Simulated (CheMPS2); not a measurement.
# H2Se (hydrogen selenide): DMRG/STO-3G

What is the vertical electron affinity of H2Se (hydrogen selenide) at DMRG/STO-3G? 

Program for the calculation: CheMPS2 1.8.12.

5 further runs of the same task are left out: 2 that didn't finish, 3 set aside as unsound or not needed.

**1. Starting point**

H2Se: 3 atoms, total charge 0, spin state singlet. SMILES: `[SeH2]`. Geometry: a GFN2-xTB relaxation, a rough one for these elements and not checked as a minimum.

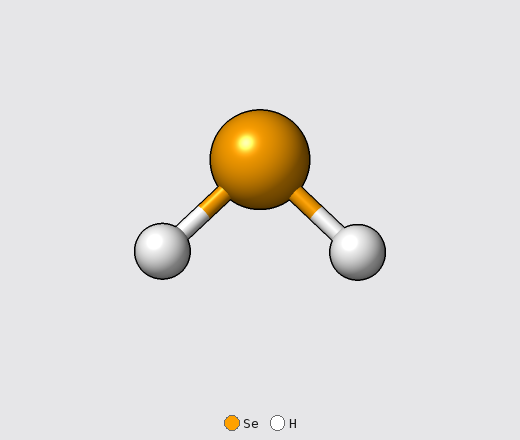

The structure, seen from a chosen angle (selenium orange, hydrogen white).

**2. A single-point energy at DMRG/STO-3G**

The input, prepare.py:

```python
from pyscf import ao2mo, cc, dft, gto, mcscf, mp, scf
from pyscf.tools import fcidump

geom = """
Se     0.549910    -0.269430     0.274820
H      0.044450     1.070610     0.141020
H     -0.594360    -0.801190    -0.415830
"""
mol = gto.M(
    atom=geom,
    basis="sto-3g",
    verbose=4,
    max_memory=2000,
)
print("basis functions: %d" % (mol.nao))
mf = scf.RHF(mol)
mf.conv_tol = 1e-10
mf.max_cycle = 200
mf.kernel()
if not mf.converged:
    mf = mf.newton().run(mf.mo_coeff, mf.mo_occ)
print(f"reference energy: {mf.e_tot:.10f}")
# MP2, CCSD and CCSD(T) with the same frozen core
ref = mf
pt = mp.MP2(ref, frozen=9).run()
mycc = cc.CCSD(ref, frozen=9)
mycc.max_cycle = 150
mycc.kernel()
print(f"MP2 total energy: {pt.e_tot:.10f}")
if mycc.converged:
    print(f"CCSD total energy: {mycc.e_tot:.10f}")
    print("E(CCSD(T)): %.10f" % (mycc.e_tot + mycc.ccsd_t()))
    print("T1: %.4f" % (mycc.get_t1_diagnostic()))
# a few density functionals on the same geometry and basis
ks = dft.RKS(mol, xc="tpss").set(conv_tol=1e-9, verbose=3).run()
if ks.converged:
    print(f"E(TPSS): {ks.e_tot:.8f}")
ks = dft.RKS(mol, xc="pbe0").set(conv_tol=1e-9, verbose=3).run()
if ks.converged:
    print("E(PBE0): %.8f" % (ks.e_tot))
ks = dft.RKS(mol, xc="wb97x").set(conv_tol=1e-9, verbose=3).run()
if ks.converged:
    print(f"E(wB97X): {ks.e_tot:.8f}")
ks = dft.RKS(mol, xc="hse06").set(conv_tol=1e-9, verbose=3).run()
if ks.converged:
    print("E(HSE06): %.8f" % (ks.e_tot))
ks = dft.RKS(mol, xc="m06l").set(conv_tol=1e-9, verbose=3).run()
if ks.converged:
    print("E(M06-L): %.8f" % (ks.e_tot))
# CCSD natural orbitals
occ_no, mo = mcscf.addons.make_natural_orbitals(cc.CCSD(mf, frozen=9).run())
mf.mo_coeff = mo
# write the integrals of the correlated orbitals
cas = mcscf.CASCI(mf, 11, 18)
h1, ecore = cas.get_h1eff()
fcidump.from_integrals("FCIDUMP", h1, cas.get_h2eff(), 11, 18, nuc=ecore, ms=0)
# exact diagonalisation in the same space
ci = mcscf.CASCI(mf, 11, (9, 9))
ci.fix_spin_(ss=0)
ci.fcisolver.conv_tol = 1e-10
ci.fcisolver.max_cycle = 200
ci.kernel()
print(f"FCI energy: {ci.e_tot:.10f}")
```

The input, chemps2.input:

```
FCIDUMP = FCIDUMP
GROUP = 0
MULTIPLICITY = 1
NELECTRONS = 18
IRREP = 0
EXCITATION = 0
SWEEP_STATES = 25, 50, 100, 100
SWEEP_ENERGY_CONV = 1e-04, 1e-04, 1e-04, 1e-06
SWEEP_MAX_SWEEPS = 3, 3, 3, 6
SWEEP_NOISE_PREFAC = 0.05, 0.05, 0.005, 0.0
SWEEP_DVDSON_RTOL = 1e-04, 1e-04, 1e-04, 1e-05
NOCC = 0
NACT = 11
NVIR = 0
MOLCAS_FIEDLER = TRUE
PRINT_CORR = TRUE
TMP_FOLDER = .
```

On the command line:

```console
$ python prepare.py && chemps2 --file=chemps2.input
```

The log of the run:

```text
$ python prepare.py

[INPUT] verbose = 4
[INPUT] num. atoms = 3
[INPUT] num. electrons = 36
[INPUT] charge = 0
[INPUT] spin (= nelec alpha-beta = 2S) = 0
[INPUT] symmetry False subgroup None
[INPUT] Mole.unit = angstrom
[INPUT] Symbol           X                Y                Z      unit          X                Y                Z       unit  Magmom
[INPUT]  1 Se     0.549910000000  -0.269430000000   0.274820000000 AA    1.039179293160  -0.509148909742   0.519334533553 Bohr   0.0
[INPUT]  2 H      0.044450000000   1.070610000000   0.141020000000 AA    0.083998326237   2.023159686221   0.266489178086 Bohr   0.0
[INPUT]  3 H     -0.594360000000  -0.801190000000  -0.415830000000 AA   -1.123177619396  -1.514029673740  -0.785804814378 Bohr   0.0

[... 79 lines left out ...]
MP2 total energy: -2374.7181182048
[... 46 lines left out ...]
converged SCF energy = -2375.82572752758
[... 61 lines left out ...]
CASCI converged
[... 85 lines left out ...]
***     Maximum discarded weight = 6.44556044141512e-12
[... 22 lines left out ...]
***     Maximum discarded weight during the last sweep     = 3.38619097281725e-39
[... 21 lines left out ...]
***     Maximum discarded weight during the last sweep     = 0
[... 21 lines left out ...]
***     Maximum discarded weight during the last sweep     = 0
[... 21 lines left out ...]
***     Maximum discarded weight during the last sweep     = 0
[... 89 lines left out ...]
   Columns 9 to 11

    0.000000    0.000000    0.000001
    0.000000    0.000001    0.000000
    0.000000    0.000001    0.000002
[... 7 lines of this table left out ...]
    0.005950    0.012149   -0.000075

--------------------------------------------------------
Two-orbital mutual information = 0.5 * ( s1(i) + s1(j) - s2(i,j) ) * ( 1 - delta(i,j) )
Hamiltonian index order is used!

   Columns 1 to 8

    0           0.000005    0.000001    0.000000    0.000000    0.000003    0.000000    0.000002
    0.000005    0           0.000000    0.000001    0.000001    0.000004    0.000003    0.000003
    0.000001    0.000000    0           0.000000    0.000013    0.000003    0.000001    0.000003
[... 7 lines of this table left out ...]
    0.000008    0.000003    0.000017    0.000013    0.000024    0.003879    0.001231    0.048912

   Columns 9 to 11

    0.000001    0.000002    0.000008
    0.000003    0.000011    0.000003
    0.000002    0.000006    0.000017
[... 7 lines of this table left out ...]
    0.047164    0.045466    0

--------------------------------------------------------
```

Wall time 7.3 s (1 thread of Intel Xeon Platinum 8488C (Sapphire Rapids), shared host); peak memory 0.17 GiB.

**3. The doublet anion: the energy at DMRG/STO-3G**

The input, integrals.py:

```python
from pyscf import ao2mo, cc, dft, gto, mcscf, mp, scf
from pyscf.tools import fcidump

mol = gto.M(atom=[
    ("Se", (0.549910, -0.269430, 0.274820)),
    ("H", (0.044450, 1.070610, 0.141020)),
    ("H", (-0.594360, -0.801190, -0.415830)),
], basis="sto-3g", charge=-1, spin=1, verbose=4, max_memory=2000)
print("nao: %d" % (mol.nao))
mf = scf.ROHF(mol)
mf.conv_tol = 1e-10
mf.max_cycle = 200
mf.kernel()
if not mf.converged:
    mf = mf.newton().run(mf.mo_coeff, mf.mo_occ)
print("E(SCF): %.10f" % (mf.e_tot))
ref = scf.UHF(mol).run(mf.make_rdm1(), conv_tol=1e-10)
pt = mp.MP2(ref, frozen=9).run()
mycc = cc.CCSD(ref, frozen=9)
mycc.max_cycle = 150
mycc.kernel()
print("E(MP2): %.10f" % (pt.e_tot))
if mycc.converged:
    print(f"E(CCSD): {mycc.e_tot:.10f}")
    print(f"E(CCSD(T)): {mycc.e_tot + mycc.ccsd_t():.10f}")
ks = dft.UKS(mol, xc="tpss").set(conv_tol=1e-9, verbose=3).run(mf.make_rdm1())
if ks.converged:
    print("E(TPSS): %.8f" % (ks.e_tot))
ks = dft.UKS(mol, xc="pbe0").set(conv_tol=1e-9, verbose=3).run(mf.make_rdm1())
if ks.converged:
    print(f"E(PBE0): {ks.e_tot:.8f}")
ks = dft.UKS(mol, xc="wb97x").set(conv_tol=1e-9, verbose=3).run(mf.make_rdm1())
if ks.converged:
    print("E(wB97X): %.8f" % (ks.e_tot))
ks = dft.UKS(mol, xc="hse06").set(conv_tol=1e-9, verbose=3).run(mf.make_rdm1())
if ks.converged:
    print("E(HSE06): %.8f" % (ks.e_tot))
ks = dft.UKS(mol, xc="m06l").set(conv_tol=1e-9, verbose=3).run(mf.make_rdm1())
if ks.converged:
    print("E(M06-L): %.8f" % (ks.e_tot))
cas = mcscf.CASCI(mf, 11, 19)
h1, ecore = cas.get_h1eff()
fcidump.from_integrals("FCIDUMP", h1, cas.get_h2eff(), 11, 19, nuc=ecore, ms=1)
ci = mcscf.CASCI(mf, 11, (10, 9))
ci.fix_spin_(ss=0.75)
ci.fcisolver.conv_tol = 1e-10
ci.fcisolver.max_cycle = 200
ci.kernel()
print(f"exact diagonalisation: {ci.e_tot:.10f}")
```

The input, dmrg.input:

```
FCIDUMP = FCIDUMP
GROUP = 0
MULTIPLICITY = 2
NELECTRONS = 19
IRREP = 0
EXCITATION = 0
SWEEP_STATES = 50, 100, 100
SWEEP_ENERGY_CONV = 1e-04, 1e-04, 1e-06
SWEEP_MAX_SWEEPS = 2, 2, 6
SWEEP_NOISE_PREFAC = 0.05, 0.005, 0.0
SWEEP_DVDSON_RTOL = 3e-05, 3e-05, 3e-06
NOCC = 0
NACT = 11
NVIR = 0
MOLCAS_FIEDLER = TRUE
PRINT_CORR = TRUE
TMP_FOLDER = .
```

On the command line:

```console
$ python integrals.py && chemps2 --file=dmrg.input
```

The log of the run:

```text
$ python integrals.py

[INPUT] verbose = 4
[INPUT] num. atoms = 3
[INPUT] num. electrons = 37
[INPUT] charge = -1
[INPUT] spin (= nelec alpha-beta = 2S) = 1
[INPUT] symmetry False subgroup None
[INPUT] Mole.unit = angstrom
[INPUT] Symbol           X                Y                Z      unit          X                Y                Z       unit  Magmom
[INPUT]  1 Se     0.549910000000  -0.269430000000   0.274820000000 AA    1.039179293160  -0.509148909742   0.519334533553 Bohr   0.0
[INPUT]  2 H      0.044450000000   1.070610000000   0.141020000000 AA    0.083998326237   2.023159686221   0.266489178086 Bohr   0.0
[INPUT]  3 H     -0.594360000000  -0.801190000000  -0.415830000000 AA   -1.123177619396  -1.514029673740  -0.785804814378 Bohr   0.0

[... 94 lines left out ...]
converged SCF energy = -2374.31434151075  <S^2> = 0.77136946  2S+1 = 2.0212565
[... 60 lines left out ...]
converged SCF energy = -2375.49451177292  <S^2> = 0.75450598  2S+1 = 2.0045009
[... 39 lines left out ...]
sorting_mo_energy = False
[... 99 lines left out ...]
***     Minimum energy           = -2374.34260167386
[... 14 lines left out ...]
***     Minimum energy           = -2374.34260179298
[... 15 lines left out ...]
***     Maximum discarded weight = 0
[... 20 lines left out ...]
***     Minimum energy           = -2374.34260179315
[... 15 lines left out ...]
***     Maximum discarded weight during the last sweep     = 0
[... 89 lines left out ...]
   Columns 9 to 11

    0.000000   -0.000017    0.000007
    0.000000   -0.000000    0.000001
    0.000001   -0.000000    0.000000
[... 7 lines of this table left out ...]
    0.000000    0.002166   -0.000174

--------------------------------------------------------
Two-orbital mutual information = 0.5 * ( s1(i) + s1(j) - s2(i,j) ) * ( 1 - delta(i,j) )
Hamiltonian index order is used!

   Columns 1 to 8

    0           0.000005    0.000001    0.000000    0.000005    0.000015    0.000144    0.000020
    0.000005    0           0.000001    0.000000    0.000003    0.000011    0.000004    0.000008
    0.000001    0.000001    0           0.000003    0.000000    0.000003    0.000003    0.000003
[... 7 lines of this table left out ...]
    0.000082    0.000015    0.000009    0.000002    0.000051    0.011487    0.042303    0.049916

   Columns 9 to 11

    0.000003    0.000076    0.000082
    0.000003    0.000003    0.000015
    0.000010    0.000001    0.000009
[... 7 lines of this table left out ...]
    0.004463    0.035269    0

--------------------------------------------------------
```

It took 11 s on 1 thread of Intel Xeon Platinum 8488C (Sapphire Rapids), shared host; peak memory 0.17 GiB.

**4. What came out**

At DMRG/STO-3G, 9 core orbitals frozen:

```
                                          quantity           value
                  run 1, DMRG/STO-3G: total energy  -2374.73087 Eh
run 1, DMRG/STO-3G: T1 diagnostic of the CCSD step           0.003
                       doublet anion: total energy  -2374.34260 Eh
 vertical electron affinity (to the doublet anion)      -10.565 eV
```

In words: The anion lies 10.57 eV (1019 kJ/mol) above the neutral: the electron isn't bound at this level, and such a value depends on the basis. Without diffuse functions anions come out too high. In a minimal basis such a difference can be off by several eV, whatever the method.
